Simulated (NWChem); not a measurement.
Energy and gradient calculation of B₂N₂H₆ (part 1 of 2)

System: B₂N₂H₆, SMILES BNBN.
Method: HF/def2-SVP, RHF (NWChem 7.3.0).

The geometry comes from this level: GFN2-xTB.

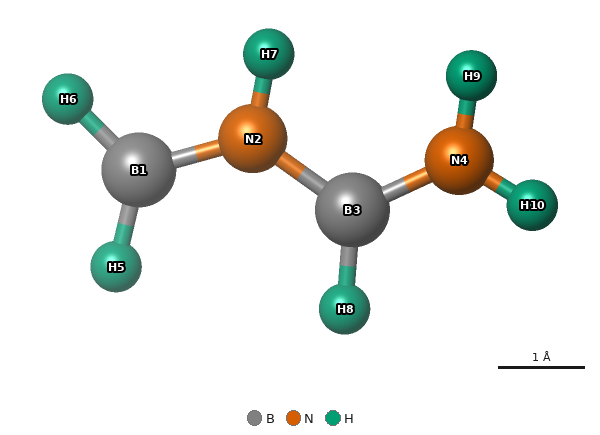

The structure (ball-and-stick view, seen on its broad side; atoms are numbered from 1 in the order of the input). Bond lengths as drawn: B–H 1.17 Å, B–N 1.39 to 1.43 Å and H–N 1.00 to 1.01 Å.

**Summary**

| quantity | value |
| --- | --- |
| outcome | converged |
| total energy | −161.755394 hartree |
| basis functions | 86 |
| largest force | 1.023 eV/Å |
| HOMO | −10.99 eV |
| LUMO | 3.71 eV |
| dipole moment | 2.84 D |
| hardware | 1 thread of Intel Xeon (Granite Rapids), 16 GiB of memory available, shared host |
| wall time | 7.8 s |
| peak memory | 0.1 GiB |

**Input file**
```
start sp
title "B2H6N2"
memory 2200 mb

geometry units angstroms noautosym nocenter noautoz
  B     0.874920    0.241900   -1.671920
  N     0.461410    0.327170   -0.342630
  B    -0.551100   -0.429930    0.335990
  N    -0.812530   -0.173510    1.679320
  H     0.362140   -0.536230   -2.380010
  H     1.727930    0.950810   -2.058700
  H     0.928840    1.014010    0.235390
  H    -1.154330   -1.256040   -0.228670
  H    -0.328850    0.525090    2.218930
  H    -1.508440   -0.663270    2.212290
end

basis spherical bse
  * library def2-SVP
end

scf
  thresh 1e-08
  maxiter 80
end

task scf gradient
```

Run as:
```bash
nwchem sp.nw > sp.out
```

**The program's output**
```
Northwest Computational Chemistry Package (NWChem) 7.3.0
             --------------------------------------------------------

           Job information
           ---------------

    nwchem branch   = 7.3.0
    use scalapack   = T
    input           = sp.nw
    prefix          = sp.
    data base       = ./sp.db
    status          = startup
    nproc           =        1

           Memory information
           ------------------

    heap     =     72089598 doubles =      550.0 Mbytes
    stack    =     72089595 doubles =      550.0 Mbytes
    global   =    144179200 doubles =     1100.0 Mbytes (distinct from heap & stack)
    total    =    288358393 doubles =     2200.0 Mbytes
    verify   = yes
    hardfail = no

           Directory information
           ---------------------

  0 permanent = .
  0 scratch   = .

                                NWChem Input Module
                                -------------------

                                      B2H6N2
                                      ------

 Scaling coordinates for geometry "geometry" by  1.889725989
 (inverse scale =  0.529177249)

                             Geometry "geometry" -> ""
                             -------------------------

 Output coordinates in angstroms (scale by  1.889725989 to convert to a.u.)

  No.       Tag          Charge          X              Y              Z
 ---- ---------------- ---------- -------------- -------------- --------------
    1 B                    5.0000     0.87492000     0.24190000    -1.67192000
    2 N                    7.0000     0.46141000     0.32717000    -0.34263000
    3 B                    5.0000    -0.55110000    -0.42993000     0.33599000
    4 N                    7.0000    -0.81253000    -0.17351000     1.67932000
    5 H                    1.0000     0.36214000    -0.53623000    -2.38001000
    6 H                    1.0000     1.72793000     0.95081000    -2.05870000
    7 H                    1.0000     0.92884000     1.01401000     0.23539000
    8 H                    1.0000    -1.15433000    -1.25604000    -0.22867000
    9 H                    1.0000    -0.32885000     0.52509000     2.21893000
   10 H                    1.0000    -1.50844000    -0.66327000     2.21229000

      Atomic Mass
      -----------

      B                 11.009310
      N                 14.003070
      H                  1.007825

 Effective nuclear repulsion energy (a.u.)     101.7170100437

            Nuclear Dipole moment (a.u.)
            ----------------------------
        X                 Y               Z
 ---------------- ---------------- ----------------
    -1.5334181534     0.3209510619     5.0576815331

            XYZ format geometry
            -------------------
    10
 geometry
 B                     0.87492000     0.24190000    -1.67192000
 N                     0.46141000     0.32717000    -0.34263000
 B                    -0.55110000    -0.42993000     0.33599000
 N                    -0.81253000    -0.17351000     1.67932000
 H                     0.36214000    -0.53623000    -2.38001000
 H                     1.72793000     0.95081000    -2.05870000
 H                     0.92884000     1.01401000     0.23539000
 H                    -1.15433000    -1.25604000    -0.22867000
 H                    -0.32885000     0.52509000     2.21893000
 H                    -1.50844000    -0.66327000     2.21229000

 ==============================================================================
                                internuclear distances
 ------------------------------------------------------------------------------
       center one      |      center two      | atomic units |  angstroms
 ------------------------------------------------------------------------------
    2 N                |   1 B                |     2.63566  |     1.39473
    3 B                |   2 N                |     2.71154  |     1.43489
    4 N                |   3 B                |     2.63116  |     1.39235
    5 H                |   1 B                |     2.21172  |     1.17039
    6 H                |   1 B                |     2.21975  |     1.17464
    7 H                |   2 N                |     1.91259  |     1.01210
    8 H                |   3 B                |     2.20798  |     1.16841
    9 H                |   4 N                |     1.90213  |     1.00656
   10 H                |   4 N                |     1.89747  |     1.00410
 ------------------------------------------------------------------------------
                         number of included internuclear distances:          9
 ==============================================================================

 ==============================================================================
                                 internuclear angles
 ------------------------------------------------------------------------------
        center 1       |       center 2       |       center 3       |  degrees
 ------------------------------------------------------------------------------
    2 N                |   1 B                |   5 H                |   119.17
    2 N                |   1 B                |   6 H                |   119.49
    5 H                |   1 B                |   6 H                |   121.35
    1 B                |   2 N                |   3 B                |   128.88
    1 B                |   2 N                |   7 H                |   116.67
    3 B                |   2 N                |   7 H                |   114.45
    2 N                |   3 B                |   4 N                |   119.45
    2 N                |   3 B                |   8 H                |   120.58
    4 N                |   3 B                |   8 H                |   119.97
    3 B                |   4 N                |   9 H                |   123.70
    3 B                |   4 N                |  10 H                |   123.53
    9 H                |   4 N                |  10 H                |   112.77
 ------------------------------------------------------------------------------
                            number of included internuclear angles:         12
 ==============================================================================

 Summary of "ao basis" -> "" (spherical)
 ------------------------------------------------------------------------------
       Tag                 Description            Shells   Functions and Types
 ---------------- ------------------------------  ------  ---------------------
 *                          def2-SVP                  on all atoms

                      Basis "ao basis" -> "ao basis" (spherical)
                      -----
  [basis functions not shown]

 Summary of "ao basis" -> "ao basis" (spherical)
 ------------------------------------------------------------------------------
       Tag                 Description            Shells   Functions and Types
 ---------------- ------------------------------  ------  ---------------------
 B                          def2-SVP                 6       14   3s2p1d
 N                          def2-SVP                 6       14   3s2p1d
 H                          def2-SVP                 3        5   2s1p

                                 NWChem SCF Module
                                 -----------------

                                      B2H6N2

  ao basis        = "ao basis"
  functions       =    86
  atoms           =    10
  closed shells   =    15
  open shells     =     0
  charge          =   0.00
  wavefunction    = RHF
  input vectors   = atomic
  output vectors  = ./sp.movecs
  use symmetry    = F
  symmetry adapt  = F

 Summary of "ao basis" -> "ao basis" (spherical)
 ------------------------------------------------------------------------------
       Tag                 Description            Shells   Functions and Types
 ---------------- ------------------------------  ------  ---------------------
 B                          def2-SVP                 6       14   3s2p1d
 N                          def2-SVP                 6       14   3s2p1d
 H                          def2-SVP                 3        5   2s1p

 Forming initial guess at       0.0s

      Superposition of Atomic Density Guess
      -------------------------------------

 Sum of atomic energies:        -160.49202657

      Non-variational initial energy
      ------------------------------

 Total energy =    -162.802909
 1-e energy   =    -415.628261
 2-e energy   =     151.108342
 HOMO         =      -0.370343
 LUMO         =      -0.001823

 Starting SCF solution at       0.2s

 ----------------------------------------------
         Quadratically convergent ROHF

 Convergence threshold     :          1.000E-08
 Maximum no. of iterations :           80
 Final Fock-matrix accuracy:          1.000E-10
 ----------------------------------------------

              iter       energy          gnorm     gmax       time
             ----- ------------------- --------- --------- --------
                 1     -161.6880101598  9.61D-01  2.16D-01      0.5
                 2     -161.7457857794  3.89D-01  7.33D-02      0.9
                 3     -161.7553797227  1.26D-02  2.41D-03      1.8
                 4     -161.7553943485  7.19D-05  2.72D-05      3.2
                 5     -161.7553943494  2.54D-09  8.74D-10      5.9

       Final RHF  results
       ------------------

         Total SCF energy =   -161.755394349437
      One-electron energy =   -419.580373699212
      Two-electron energy =    156.107969306089
 Nuclear repulsion energy =    101.717010043686

        Time for solution =      5.8s

             Final eigenvalues
             -----------------

              1
    1  -15.5474
    2  -15.5380
    3   -7.5982
    4   -7.5858
    5   -1.1636
    6   -1.1191
    7   -0.7363
    8   -0.7103
    9   -0.6678
   10   -0.6315
   11   -0.5415
   12   -0.5006
   13   -0.4807
   14   -0.4576
   15   -0.4038
   16    0.1363
   17    0.1750
   18    0.2064
   19    0.2109
   20    0.2493
   21    0.2625
   22    0.3084
   23    0.3313
   24    0.3534
   25    0.3576

                       ROHF Final Molecular Orbital Analysis
                       -------------------------------------

 Vector    5  Occ=2.000000D+00  E=-1.163589D+00
              MO Center= -1.7D-01,  9.0D-02,  6.8D-01, r^2= 2.1D+00
   Bfn.  Coefficient  Atom+Function         Bfn.  Coefficient  Atom+Function
  ----- ------------  ---------------      ----- ------------  ---------------
    16      0.358185   2 N  s                44      0.358220   4 N  s
    15      0.183875   2 N  s                43      0.184427   4 N  s
    30      0.181434   3 B  s

 Vector    6  Occ=2.000000D+00  E=-1.119128D+00
              MO Center= -1.7D-01,  8.9D-02,  6.7D-01, r^2= 2.5D+00
   Bfn.  Coefficient  Atom+Function         Bfn.  Coefficient  Atom+Function
  ----- ------------  ---------------      ----- ------------  ---------------
    16      0.370752   2 N  s                44     -0.367608   4 N  s
    15      0.190800   2 N  s                43     -0.190628   4 N  s
    45     -0.169462   4 N  s                17      0.166496   2 N  s

 Vector    7  Occ=2.000000D+00  E=-7.362590D-01
              MO Center= -1.5D-02,  4.9D-02,  1.7D-01, r^2= 3.2D+00
   Bfn.  Coefficient  Atom+Function         Bfn.  Coefficient  Atom+Function
  ----- ------------  ---------------      ----- ------------  ---------------
    30      0.294362   3 B  s                20     -0.268068   2 N  pz
     2     -0.266712   1 B  s                48      0.251911   4 N  pz
    82     -0.182684  10 H  s                18      0.163459   2 N  px
    29      0.152886   3 B  s

 Vector    8  Occ=2.000000D+00  E=-7.103477D-01
              MO Center= -7.8D-02,  9.8D-03,  2.4D-01, r^2= 2.9D+00
   Bfn.  Coefficient  Atom+Function         Bfn.  Coefficient  Atom+Function
  ----- ------------  ---------------      ----- ------------  ---------------
    67      0.257387   7 H  s                30     -0.218490   3 B  s
    77      0.203095   9 H  s                19     -0.195074   2 N  py
    20     -0.188619   2 N  pz               47     -0.165766   4 N  py
     2     -0.161085   1 B  s                72     -0.160517   8 H  s
```
